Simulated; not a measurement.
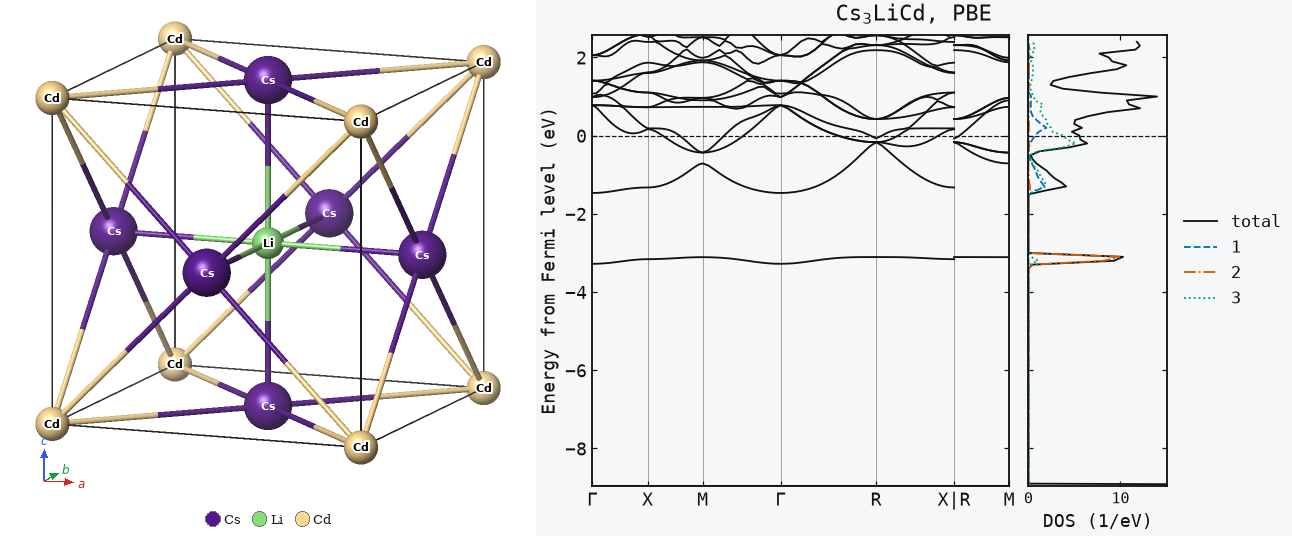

Band structure and density of states, beside the structure. Energies are counted from the Fermi level. The partial curves are projected on Löwdin-orthogonalised atomic shells; they sum to less than the total at higher energies, where shells without a projector contribute.

Structure: Cs3LiCd, space group Pm-3m (No. 221), 5 atoms in the cell.

Computed with an electronic-structure code: DFT PBE, scalar-relativistic, plane waves, PAW, no spin polarisation, 6×6×6 k mesh, 420 eV cutoff.

The numbered curves are projections. Which is which? The candidates: Cd 5s, Cs 6s, Li 2s.

Answer. 1 is Li 2s; 2 is Cd 5s; 3 is Cs 6s.

Metal, semiconductor or insulator?

Answer. A metal: bands cross the Fermi level along this path.

The structure is an invented one, so it need not be a known or stable phase.

Timing: the PBE single point behind this (5 atoms in its input) needed 1.8 min (wall time) on one thread of Arm Neoverse V1, with a peak memory of 1 GiB. The host was shared, and the program was a development build.
